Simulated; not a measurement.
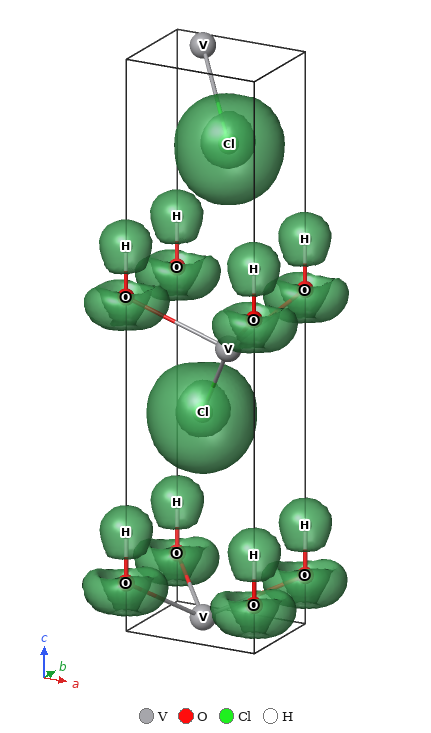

The picture shows: VHClO. Isosurface of the electron localisation function at 0.8 (green), seen at an oblique angle. Only the valence region is drawn (cores and ρ < 0.01 e/Å³ removed). Sticks mark near contacts.

Space group Cmc2₁ (the run itself found Cc); built by placing these elements on a known structure type; Hubbard U of 3.73 eV on V d only; spin-polarised.

Level of theory: DFT, PAW plane waves, PBE+U.

> Where are the electrons localised?

At this value the surface marks out two regions around hydrogen nuclei, two regions wrapped around Cl (the valence shell of each) and two regions wrapped around O (the valence shell of each), counted in one cell of 8 atoms. Any copies at cell faces, edges or corners count once. Along the contacts the grid gives the following. O–H (0.97 Å): the ELF climbs to about 1 towards the hydrogen, as it does in any bond to H (a covalent bond by its length). V–O (2.21 Å): the ELF peaks at about 0.85 in the valence shell of O, 0.6 Å from its nucleus, and is about 0.10 at the midpoint; no shared electron pair shows on this line.

> How much charge does the calculation move between the atoms?

Electrons move from V and H towards O and Cl. Bader charges: V +1.49, O −1.31, Cl −0.75 and H +0.56 e.

Timing: the run behind this (8 atoms in its input) needed 6.5 min of wall time on 2 threads of Arm Neoverse V2. Command: `dft run input.yaml --threads 2 --pin off --max-ram 4096MiB --backend cpu --events-out ev --progress --plain --runs-dir out`. The host was shared, so the time is rough. The program was a development build.
